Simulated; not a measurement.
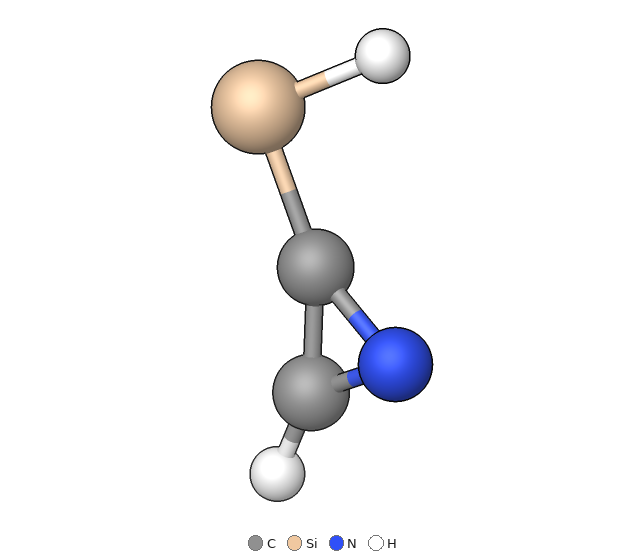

State: neutral, doublet. The computed structure is the end point of a PBE0-D4/def2-TZVP optimisation. No frequency run is at hand to confirm it as a minimum. Method: UKS PBE0-D4/def2-TZVPP.

What does the calculation give?

The species is C₂H₂NSi.
- HOMO energy (Kohn–Sham orbital): −6.10 eV
- ⟨S²⟩ of the determinant: 0.786

Time and hardware: the PBE0-D4/def2-TZVPP run behind this (6 atoms in its input) took 5.5 s of wall time on 2 threads of Arm Neoverse V1. The host was shared with other jobs. The program was a development build.
